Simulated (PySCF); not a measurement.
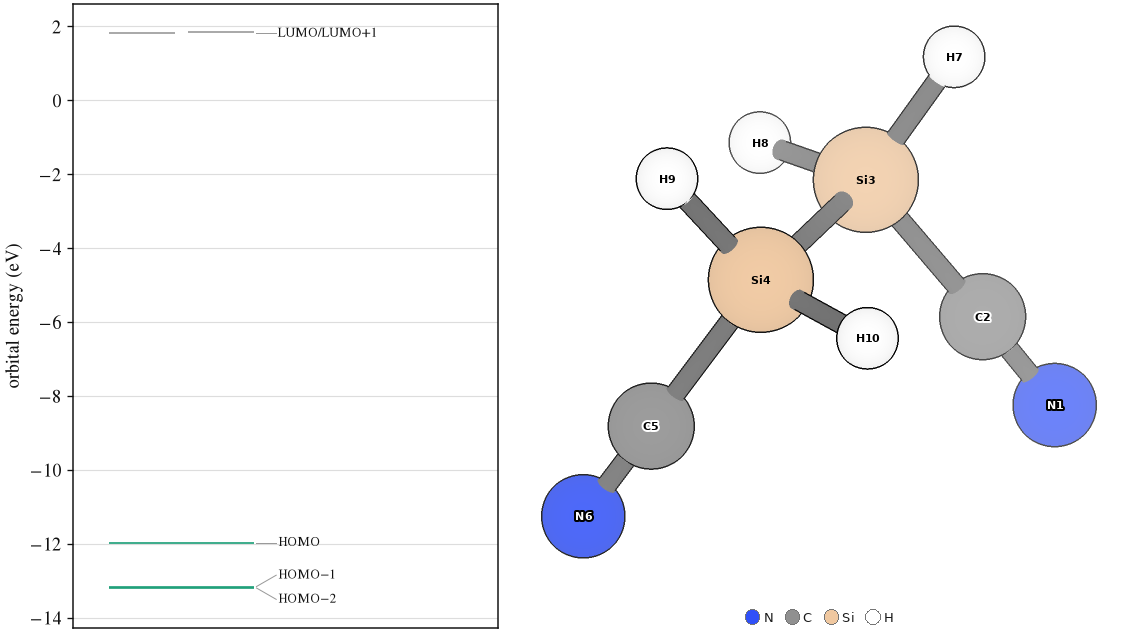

C₂H₄N₂Si₂, SMILES N#C[SiH2][SiH2]C#N. Hartree-Fock orbital energies near the frontier, HF/def2-SVPD with PySCF 2.14.0, at a PBE0-D3(BJ)/def2-SVP geometry (no frequency check), isolated molecule; empty levels in grey, levels within 0.03 eV side by side.

### Where do the frontier orbitals lie?

HOMO at −11.97 eV, LUMO at 1.81 eV, 13.79 eV apart.

### List the levels with the atoms that carry most of them (a dash for levels above zero or within 0.03 eV of another, where shares mean little).

```
orbital  energy (eV)                       Löwdin shares
 LUMO+1         1.84                                   –
   LUMO         1.81                                   –
   HOMO       −11.97  Si3/Si4 24 % each, C5/C2 10 % each
 HOMO−1       −13.16           N6 24 %, C5 20 %, N1 20 %
 HOMO−2       −13.20           N1 23 %, C2 19 %, N6 18 %
```

Note: one conformer of a flexible molecule; empty levels above zero depend strongly on the basis.

A run of the TDDFT HF/def2-SVPD calculation behind this (10 atoms in its input) took 23 s of wall time on one thread of Arm Neoverse V1, with a peak memory of 0.65 GiB. The host was shared, so the time is rough.
